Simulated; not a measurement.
BH2ClF2: several calculations on one system

### Relaxation

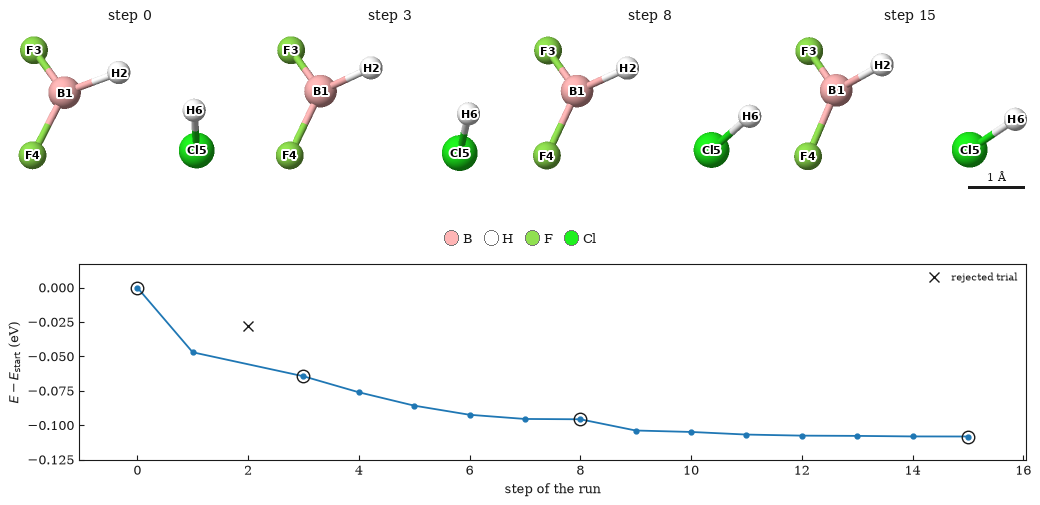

Frames of a relaxation of BH2ClF2, marked on the history of the run. The picture is a ball-and-stick view, seen at a tilt.

The run was meant to prepare an end point of a later path (reaction) calculation, from a guessed geometry; whether the relaxed structure still is that end point isn't judged here.

The calculation used an electronic-structure code, RKS PBE0/def2-SVP. Set-up: no spin polarisation; force threshold 0.03 eV/Å; at most 50 steps.

What happens along the run?

Answer. H6 moves most after the best rigid fit: 0.81 Å. Largest moves by element: H 0.81 Å, B 0.17 Å, Cl 0.13 Å, F 0.09 Å. Some distances before and after: Cl5–H6 1.329 → 1.287 Å, B1–H2 1.198 → 1.203 Å. Over 14 accepted moves (15 points after the start) the energy falls by 0.108 eV. The largest force component goes from 1.1 to 0.0016 eV/Å. The line search rejected the trial step at point 2 of the run, counted from 0. From step 0 to 3: H6 moves most (0.28 Å), energy −0.064 eV. From step 3 to 8: H6 moves most (0.39 Å), energy −0.031 eV. From step 8 to 15: H2 moves most (0.15 Å), energy −0.013 eV.

### Relaxation

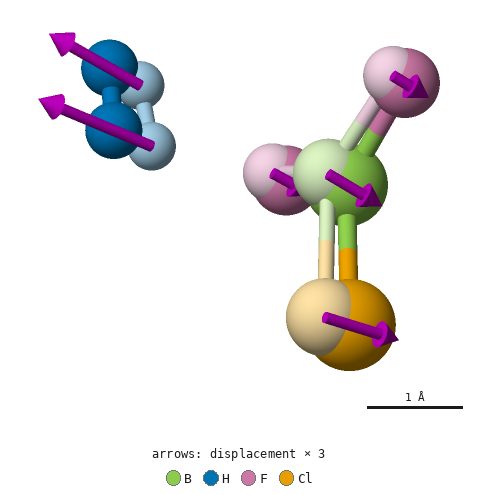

A relaxation of BH₂ClF₂. The starting structure is drawn faded, the final one solid; purple arrows show the displacements, 3 times their true length. The two geometries are superimposed by the best rigid fit.

A ball-and-stick model, seen at a tilt.

The run was meant to prepare an end point of a later path (reaction) calculation, from a guessed geometry; whether the relaxed structure still is that end point isn't judged here.

Method: RKS PBE0/def2-SVP.

Input
```yaml
crystal:
  periodic: [false, false, false]
  atoms:
    - { symbol: B, position_ang: [0.022677, -0.546691, -0.336278] }
    - { symbol: H, position_ang: [0.008033, 0.253491, 1.919801] }
    - { symbol: F, position_ang: [1.139598, 0.096195, -0.5489] }
    - { symbol: F, position_ang: [-1.127932, 0.038939, -0.535093] }
    - { symbol: Cl, position_ang: [0.071243, -2.300721, 0.125912] }
    - { symbol: H, position_ang: [0.01528, -0.464912, 1.934258] }
basis:
  gaussian: { orbitals: def2-SVP }
hamiltonian:
  xc: pbe0
relax:
  f_tol: 0.03
  max_steps: 50
```

Launched with:
```bash
dft run input.yaml --threads 2 --pin off --max-ram 3072MiB --backend cpu --events-out ev --progress --plain --runs-dir out
```

Question: Which element moves most?

Answer: Hydrogen: up to 0.48 Å, against 0.31 Å for chlorine.

Question: What did the optimiser do to the structure, and how much energy did it gain?

Answer: Over 8 accepted moves (11 points after the start) the energy falls by 3.77 kcal/mol. The largest force component goes from 1.8 to 0.0043 eV/Å. The line search rejected the trial steps at points 2, 3, 10 of the run, counted from 0. H6 moves most after the best rigid fit: 0.48 Å. Largest moves by element: H 0.48 Å, Cl 0.31 Å, B 0.23 Å, F 0.17 Å. Near-neighbour distances that change, for instance: B1–Cl5 1.815 → 1.744 Å, H2–H6 0.719 → 0.761 Å. The run took 14 s on 2 threads of AMD EPYC 7R43 64-Core Processor (Zen 3) (shared host), peak memory 0.14 GiB.

Limits of the set-up: the start holds two separate molecules, 2.3 Å apart at their closest, whose relative position is a soft coordinate and is computed without a dispersion correction.

### Path

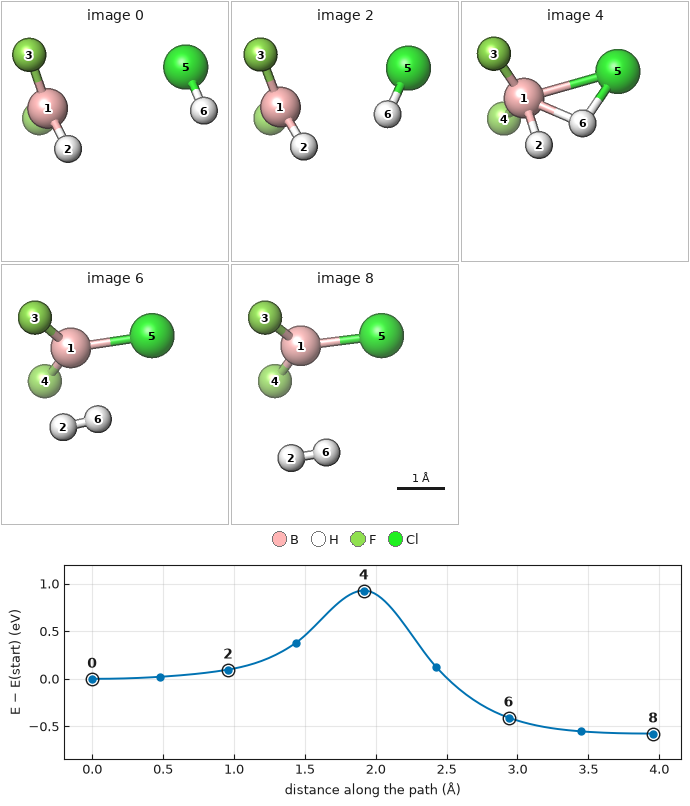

A search for the minimum-energy path of BH$_{2}$ClF$_{2}$, made up at the start of BHF₂ and HCl by the nudged elastic band. Images are numbered from 0 (start) to 8 (end). A ball-and-stick model, seen from a free direction.

Level of theory: RKS PBE0/def2-SVP. Set-up: 7 movable images; climbing image; force threshold 0.05 eV/Å; iteration limit 60; starting path through a guess of the saddle point.

**Read off the barrier and say what moves.**

Breaking: B1–H2 (1.20 → 1.32 at the top → 3.02 Å), Cl5–H6 (1.29 → 1.54 at the top → 3.28 Å). Forming: B1–Cl5 (3.11 → 2.10 at the top → 1.74 Å), H2–H6 (3.03 → 1.07 at the top → 0.76 Å). The highest point, image 4, lies 0.93 eV above the start and 1.50 eV above the end; the end is at −0.58 eV relative to the start. The band converged in 21 iterations. The largest component of the band force went from 6 to 0.024 eV/Å. The climbing image converged on the top of the path. Its vibrational analysis gives one imaginary mode (935i cm⁻¹), as a transition state must have.

Limits of the set-up: the start holds two separate molecules, 3.0 Å apart at their closest, whose relative position is a soft coordinate and is computed without a dispersion correction.

Cost: 2.4 min on 2 threads of AMD EPYC 7R43 64-Core Processor (Zen 3), on a shared host, peak memory 0.14 GiB.
